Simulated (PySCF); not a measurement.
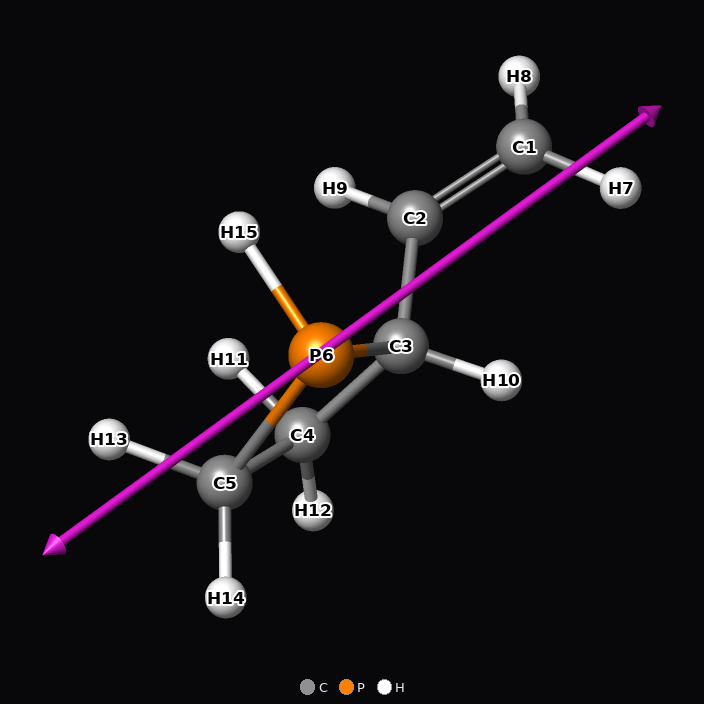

The double arrow shows the direction of the transition dipole to excited singlet state 1 (its length means nothing). Geometry: a distorted geometry made from a computed GFN2-xTB structure, not a minimum. Method: TDDFT PBE0/def2-SVPD, vertical, gas phase, core orbitals frozen in the response (PySCF 2.14.0).

> How is the transition polarised?

Close to the long direction C1···C5.

> Where does the transition lie, and how strong is it?

5.28 eV (235 nm), oscillator strength 0.077, mainly HOMO → LUMO (weight 0.81); transition dipole 1.96 D.

The TDDFT PBE0/def2-SVPD run behind this (15 atoms in its input) took 28 s on one thread of Arm Neoverse V1, with a peak memory of 0.8 GiB. The host was shared with other jobs.
